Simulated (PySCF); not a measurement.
La⁺: atomic calculation

La⁺, configuration 1s2 2s2 2p6 3s2 3p6 3d10 4s2 4p6 4d10 4f1 5s2 5p6 5d1, multiplicity 3. Computed at this level: unrestricted HF, def2-QZVPPD with ECP46, scalar-relativistic core potential (PySCF).

### Input file
```python
from pyscf import gto, scf, dft, mp, cc
mol = gto.M(atom="La 0 0 0", charge=1, spin=2, symmetry="D2h",
            basis="def2-QZVPPD",
            ecp="def2-QZVPPD")
mf = scf.UHF(mol)
mf.irrep_nelec = {'Ag': (2, 1), 'B1u': (1, 1), 'B2u': (2, 1), 'B3u': (1, 1)}
mf.kernel()
```

The script is an equivalent of what the driver set up; the driver started from orbitals of its own, so the log can be shorter than this script's would be, and it computed the properties (radii, ⟨L²⟩, response) afterwards. It held the occupations shell by shell, which the script's counts by irreducible representation don't always enforce.

Hardware: 1 CPU thread, shared host.

### Log (extracts)
```
damping factor = 0
level_shift factor = 0
DIIS = <class 'pyscf.scf.diis.CDIIS'>
diis_start_cycle = 1
diis_space = 10
diis_damp = 0
SCF conv_tol = 1e-09
SCF conv_tol_grad = None
number electrons alpha = 6  beta = 4
cycle= 1 E= -30.5845002621768  delta_E= -0.00351  |g|= 0.021  |ddm|= 0.0582
cycle= 2 E= -30.585009410654  delta_E= -0.000509  |g|= 0.00856  |ddm|= 0.0366
cycle= 3 E= -30.5852789189911  delta_E= -0.00027  |g|= 0.00438  |ddm|= 0.0426
cycle= 4 E= -30.5855273460849  delta_E= -0.000248  |g|= 0.00274  |ddm|= 0.0617
cycle= 5 E= -30.585674185223  delta_E= -0.000147  |g|= 0.000675  |ddm|= 0.0851
cycle= 6 E= -30.585677600591  delta_E= -3.42e-06  |g|= 0.000184  |ddm|= 0.0107
cycle= 7 E= -30.5856777967706  delta_E= -1.96e-07  |g|= 2.92e-05  |ddm|= 0.0032
cycle= 8 E= -30.5856778002573  delta_E= -3.49e-09  |g|= 3.01e-06  |ddm|= 0.000287
cycle= 9 E= -30.5856778002866  delta_E= -2.93e-11  |g|= 3.59e-07  |ddm|= 2.23e-05
converged SCF energy = -30.5856778002866  <S^2> = 2.0050302  2S+1 = 3.0033516
```

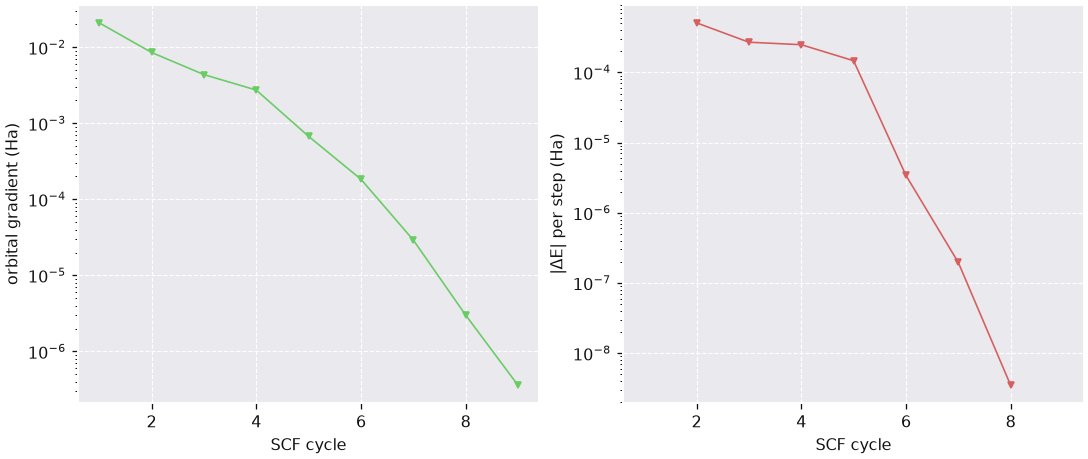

Convergence: orbital gradient and change of the energy from step to step (the smallest changes aren't drawn) against the SCF cycle. The residual falls at every step. It goes from 0.021 to 3.6×10⁻⁷ in 9 steps.

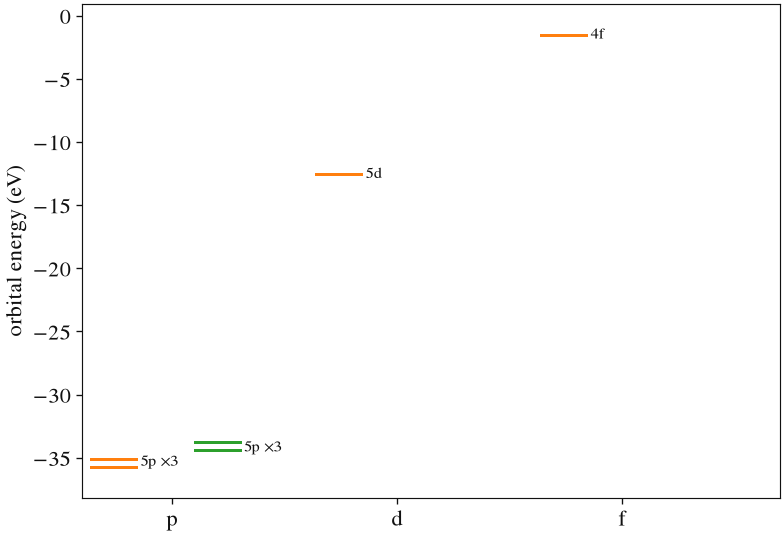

Orbital energies of the mean field, from the top down to −35.8 eV, by angular momentum, α spin at the left of each column and β at the right; ×n counts the orbitals under one label. Empty levels that the record names by l alone aren't drawn. The highest filled orbital is 4f α at −1.50 eV, the lowest empty one s α at −5.07 eV.

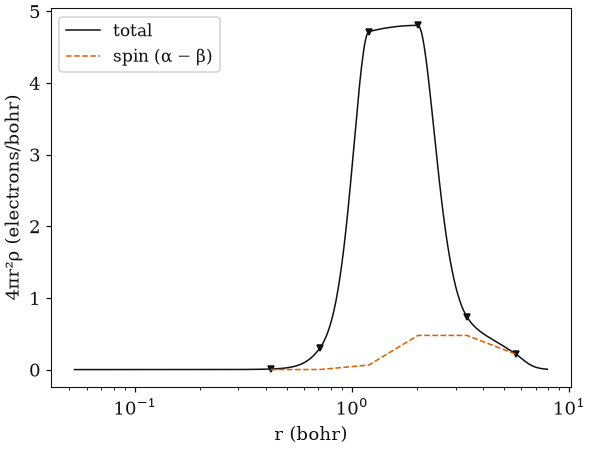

Spherically averaged radial density 4πr²ρ of the mean field (valence electrons alone, under a core potential) and its spin part; markers are the stored points, which are sparse, and the line is a monotone interpolation between them. The largest stored value is 4.80 electrons/bohr at r = 2.0 bohr. Root-mean-square radii of the shells: 5s 1.68, 5p 1.93, 5d 2.99, 4f 4.60 bohr.

### Key numbers

- outcome: converged
- total energy (valence electrons, under a core potential): −30.585678 hartree
- ⟨S²⟩: 2.005
- ⟨L²⟩: 17.89
- SCF iterations: 9
- CPU time: 0.79 s (integrals apart)

### Notes

The driver held the occupations shell by shell, and empty s, d and p levels lie below the filled 4f. The script shown fixes the counts by irreducible representation only, so by itself it can fall to another configuration. This is not the ground configuration of the species. ⟨L²⟩ departs from that of the intended term, so the determinant mixes terms.
